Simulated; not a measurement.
# Layer-resolved density of states of tetragonal PbO monolayer

The density of states of tetragonal PbO monolayer, projected onto the atoms of each layer (PBE-D3(BJ), 12 × 12 k-points in the plane). Symbols along the top name the layers, the dashed line is the valence edge. The brightest or darkest 1 % of values share one colour.

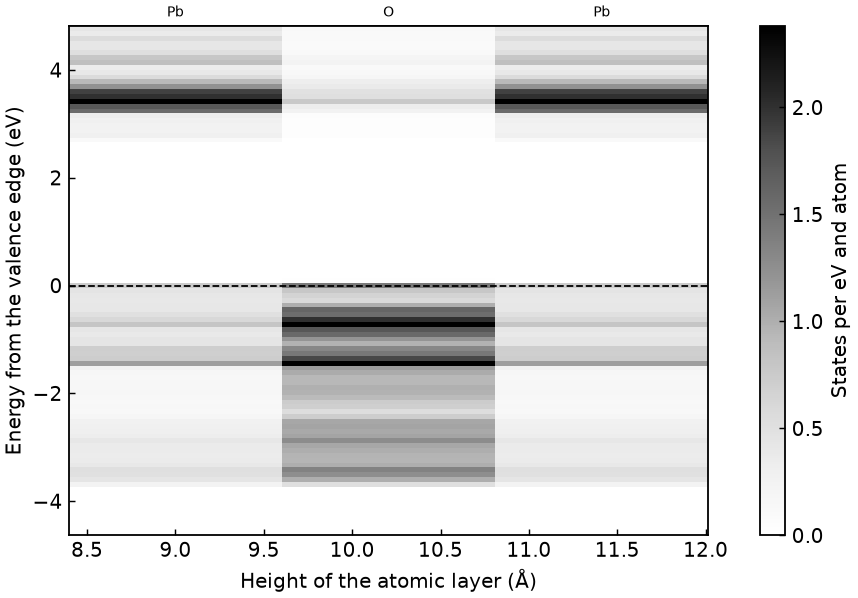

On this mesh of k-points the gap is 2.59 eV, and no layer has states in it. In the top 1 eV of the valence band the O layer at 10.2 Å has the most states per atom (1.38 per eV), in the lowest 1 eV of the conduction band the Pb layers at 9.0 and 11.4 Å (0.89). Only some of the empty bands were computed, so the map stops below the last of them and may lack states near its top. Spin–orbit coupling is left out. The sheet is a model: the run doesn't tell whether it can be made.

The run (SCF, bands and DOS, PBE-D3(BJ), PbO, 4 atoms, k-mesh 12×12×1, cutoff 420 eV) took 22 s on 2 threads of Arm Neoverse V1, shared host.
